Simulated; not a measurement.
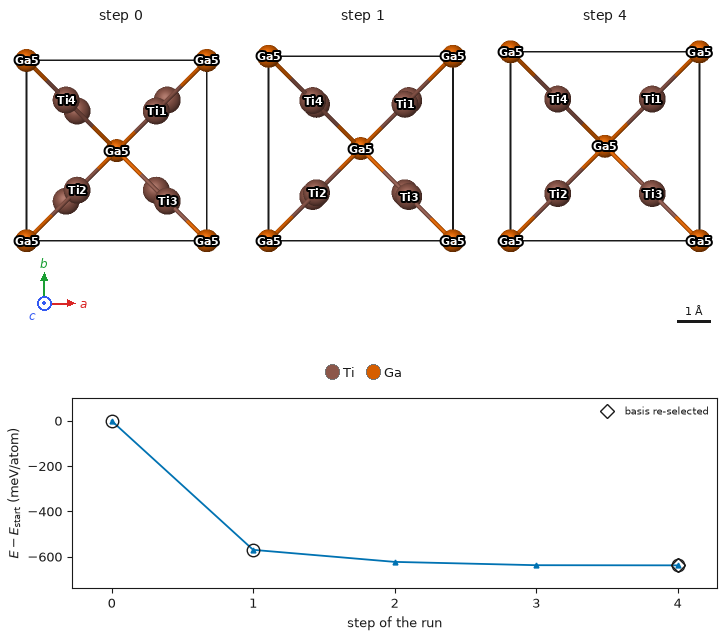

Frames of a relaxation of crystalline Ti4Ga (a generated structure, set up in I-43m) (coarse preliminary run), marked on the history of the run. A ball-and-stick model of the conventional cell (2 times the calculation's cell), seen along the c axis. Lengths and directions refer to the drawn axes.

Method: DFT PBE, scalar-relativistic, plane waves, PAW. Set-up: plane-wave cutoff 420 eV; k-point mesh 4 × 4 × 4; occupations gaussian; smearing width 0.1 eV; no spin polarisation; cell and atoms relaxed; force threshold 0.04 eV/Å; at most 70 steps.

**What happens along the run?**

The largest moves relative to the cell, 0.31 Å, are those of Ti1, Ti2, Ti3 and Ti4. Ti1 goes along [1 1 1]. Ga stays in place. The volume changes by +15.0 %, with a = b = c 5.584 → 5.850 Å (+4.8 %). Some distances before and after: Ti1–Ga5 2.123 → 2.532 Å, Ti1–Ga5 (another image) 2.713 → 2.534 Å, Ti1–Ti2 2.833 → 2.925 Å. The space group (tolerance 0.01 Å) goes from I-43m (No. 217) to Im-3m (No. 229). Over 3 accepted moves (4 points after the start) the energy falls by 638 meV per atom. The largest force component goes from 3.1 to 0.0033 eV/Å. The pressure goes from 24.64 to 0.09 GPa. At 1 point the geometry stayed and the basis and grid were re-selected for the new cell (energy shift of 0.7 meV per atom at most each time). The run took 19 s on 1 thread of Intel(R) Xeon(R) Processor @ 2.70GHz (shared host), peak memory 0.38 GiB. Energy changes below include the shifts from bases selected anew. From step 0 to 1: Ti atoms move most (0.20 Å), volume +7.0 %, energy −569 meV per atom. From step 1 to 4: Ti atoms move most (0.10 Å), volume +7.5 %, energy −68.5 meV per atom.

```
step  E − E(0), meV/atom  largest force component, eV/Å  pressure, GPa  volume, Å³/atom                      note
   0                0.00                         3.0893          24.64           17.408                          
   1             -569.25                         0.5852           7.92           18.624                          
   2             -622.41                         0.3007           1.76           19.695                          
   3             -637.03                         0.0034           0.01           20.024                          
   4             -637.71                         0.0033           0.09           20.024  same geometry, new basis
```
